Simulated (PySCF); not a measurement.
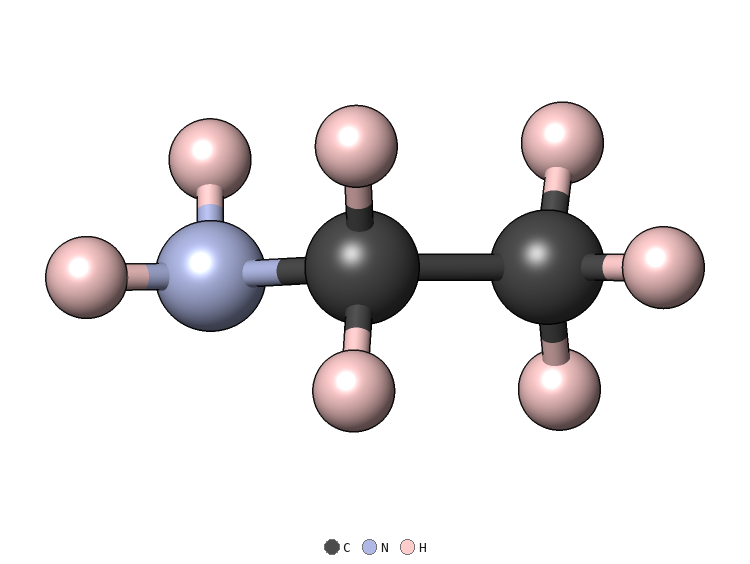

The picture comes from a calculation with PySCF.

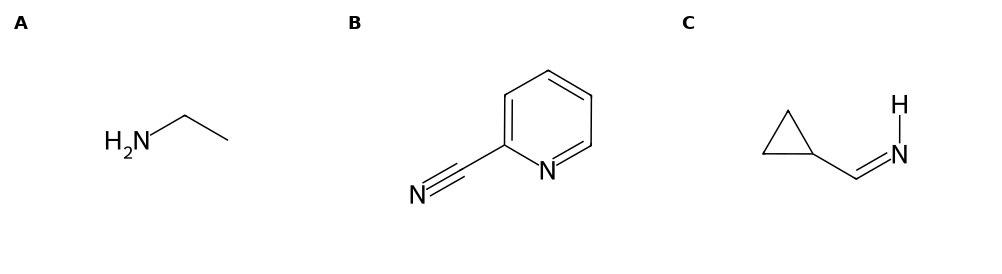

> The first picture shows one of the molecules drawn in the second. Which?

A, `CCN`.

Timing: 3 timed runs behind this (inputs of 10 to 12 atoms) needed 6.2 to 52 s of wall time each, on one thread (processor not recorded).
